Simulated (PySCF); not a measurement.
Atomic calculation for Rh⁷⁺

Rh⁷⁺, configuration 1s2 2s2 2p6 3s2 3p6 3d10 4s2 4p6 4d2, multiplicity 3. Computed at this level: unrestricted r2SCAN, even-tempered 21s15p11d5f4g, spin-free X2C-1e, Gaussian nucleus (PySCF).

## The input
```python
from pyscf import gto, scf, dft, mp, cc
mol = gto.M(atom="Rh 0 0 0", charge=7, spin=2, symmetry="D2h",
            basis=gto.etbs([(0, 21, 0.18, 2.5), (1, 15, 0.23, 2.5), (2, 11, 0.23, 2.5), (3, 5, 0.98, 2.7), (4, 4, 1.5, 2.7)]),
            nucmod="G")
mf = dft.UKS(mol, xc="R2SCAN").sfx2c1e()
mf.irrep_nelec = {'Ag': (7, 6), 'B1g': (2, 1), 'B2g': (1, 1), 'B3g': (1, 1), 'B1u': (3, 3), 'B2u': (3, 3), 'B3u': (3, 3)}
mf.kernel()
```

The script is an equivalent of what the driver set up; the driver started from orbitals of its own, so the log can be shorter than this script's would be, and it computed the properties (radii, ⟨L²⟩, response) afterwards. It held the occupations shell by shell, which the script's counts by irreducible representation don't always enforce.

Hardware: 1 CPU thread, shared host.

Launched within a batch (the task file carries these settings):
```bash
OMP_NUM_THREADS=1 python <driver script> TASK.json OUT
```

## Log (extracts)
```
damping factor = 0
level_shift factor = 0
DIIS = <class 'pyscf.scf.diis.CDIIS'>
diis_start_cycle = 1
diis_space = 10
diis_damp = 0
SCF conv_tol = 1e-09
SCF conv_tol_grad = None
number electrons alpha = 20  beta = 18
XC functionals = R2SCAN
    J. W. Furness, A. D. Kaplan, J. Ning, J. P. Perdew, and J. Sun.,  J. Phys. Chem. Lett. 11, 8208-8215 (2020)
    J. W. Furness, A. D. Kaplan, J. Ning, J. P. Perdew, and J. Sun.,  J. Phys. Chem. Lett. 11, 9248-9248 (2020)
    J. W. Furness, A. D. Kaplan, J. Ning, J. P. Perdew, and J. Sun.,  J. Phys. Chem. Lett. 11, 8208-8215 (2020)
    J. W. Furness, A. D. Kaplan, J. Ning, J. P. Perdew, and J. Sun.,  J. Phys. Chem. Lett. 11, 9248-9248 (2020)
cycle= 1 E= -4770.958899954  delta_E= -0.0155  |g|= 0.0319  |ddm|= 0.0845
cycle= 2 E= -4770.95894341713  delta_E= -4.35e-05  |g|= 0.0115  |ddm|= 0.00728
cycle= 3 E= -4770.95894682062  delta_E= -3.4e-06  |g|= 0.00208  |ddm|= 0.00141
cycle= 4 E= -4770.95894697722  delta_E= -1.57e-07  |g|= 0.000157  |ddm|= 0.00044
cycle= 5 E= -4770.9589469792  delta_E= -1.97e-09  |g|= 2.82e-05  |ddm|= 7.1e-05
cycle= 6 E= -4770.95894697925  delta_E= -5.64e-11  |g|= 1.02e-06  |ddm|= 9.66e-06
converged SCF energy = -4770.95894697925  <S^2> = 2.0012545  2S+1 = 3.0008362
```

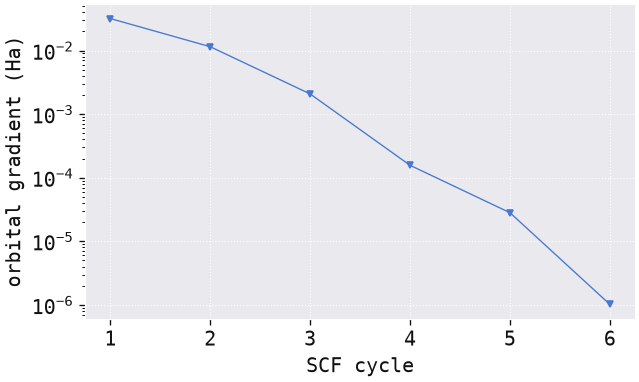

**Figure 1.** Convergence: orbital gradient against the SCF cycle. The residual falls at every step. It goes from 0.032 to 1.0×10⁻⁶ in 6 steps.

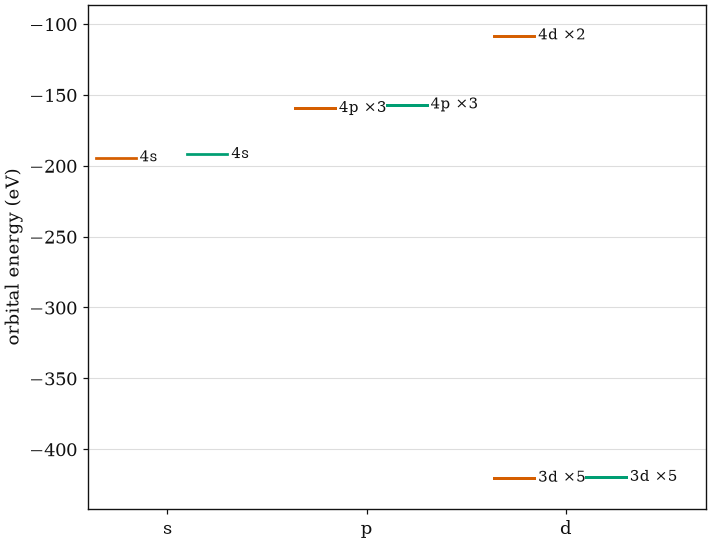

**Figure 2.** Orbital energies of the mean field, from the top down to −420.5 eV, by angular momentum, α spin at the left of each column and β at the right; ×n counts the orbitals under one label. The highest filled orbital is 4d α at −108.1 eV, the lowest empty one d α at −106.1 eV.

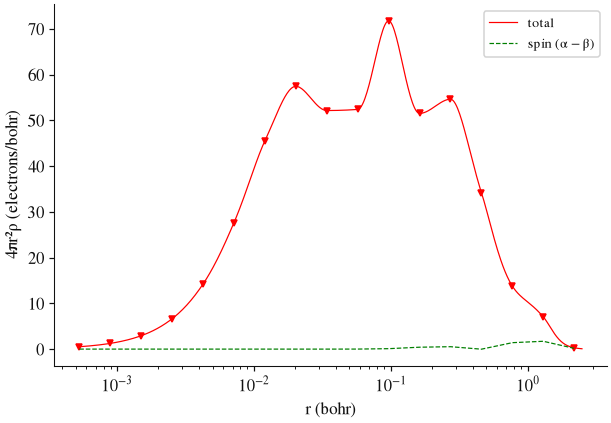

**Figure 3.** Spherically averaged radial density 4πr²ρ of the mean field and its spin part; markers are the stored points, which are sparse, and the line is a monotone interpolation between them. The largest stored value is 71.7 electrons/bohr at r = 0.097 bohr. Root-mean-square radii of the shells: 3d 0.404, 3s 0.416, 3p 0.420, 4s 1.00, 4p 1.08, 4d 1.25 bohr.

## Results in brief

- outcome: converged
- total energy: −4770.9589 hartree
- ⟨S²⟩: 2.001
- ⟨L²⟩: 12.01
- SCF iterations: 6
- CPU time: 17 s (integrals apart)

## Notes

Radii and densities are those of the two-component orbitals, without the picture-change correction, so the innermost s shells come out slightly too small (about 1 % for 1s near Z = 40, more for heavier atoms).
